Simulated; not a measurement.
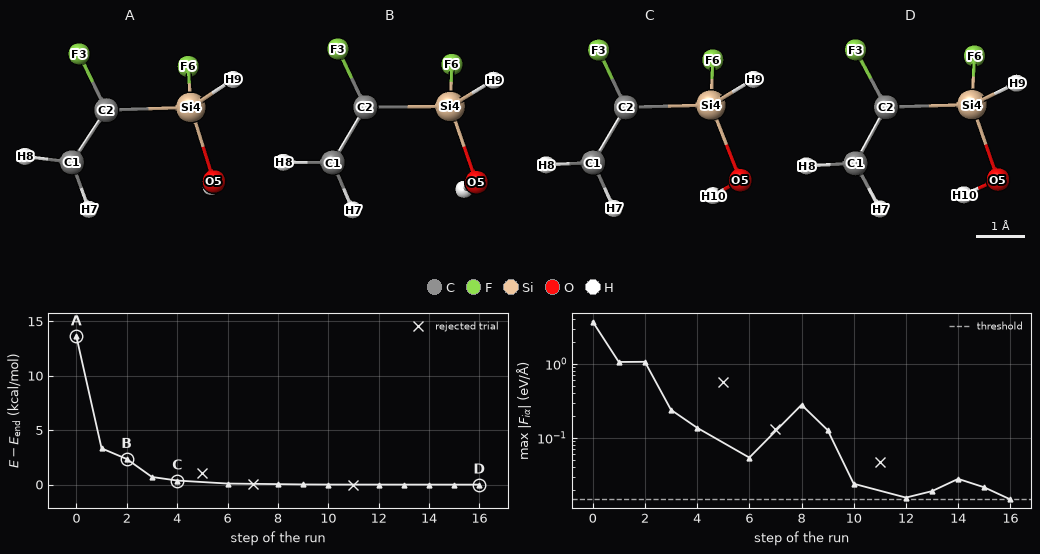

Frames of a relaxation of C₂H₄F₂OSi, marked on the history of the run. A ball-and-stick model, seen at a tilt.

The run was meant to prepare an end point of a later path (torsion) calculation, from a guessed geometry; whether the relaxed structure still is that end point isn't judged here.

Theory: RKS PBE/STO-3G. Set-up: no spin polarisation; force threshold 0.015 eV/Å; at most 40 steps.

Question: Describe the path.

Answer: The atom that moves furthest after the best rigid fit is H10 (0.66 Å). By element the largest moves are H 0.66 Å, F 0.26 Å, C 0.12 Å, O 0.09 Å, Si 0.08 Å. Near-neighbour distances that change, for instance: O5–H10 0.954 → 1.034 Å, C1–H8 1.053 → 1.101 Å, Si4–H9 1.420 → 1.463 Å, C2–F3 1.341 → 1.383 Å. Among the angles between lasting bonds that change: Si4–O5–H10 111.8° → 103.3°, O5–Si4–H9 113.1° → 105.0°, O5–Si4–F6 104.3° → 110.5°. Among other motions, groups turn about Si4–O5 by about 50°. Over 13 accepted moves (16 points after the start) the energy falls by 13.6 kcal/mol. Largest force component: 3.7 eV/Å at the start, 0.015 eV/Å at the end. The line search rejected the trial steps at points 5, 7, 11 of the run, counted from 0. Cost: 41 s on 1 thread of Arm Neoverse V2 (shared host), peak memory 0.15 GiB. From step 0 to 2: H10 moves most (0.16 Å), energy −11.3 kcal/mol. From step 2 to 4: H10 moves most (0.32 Å), energy −1.98 kcal/mol. From step 4 to 16: H10 moves most (0.20 Å), energy −0.37 kcal/mol.

Limits of the set-up: STO-3G is a minimal basis, so the numbers are rough.
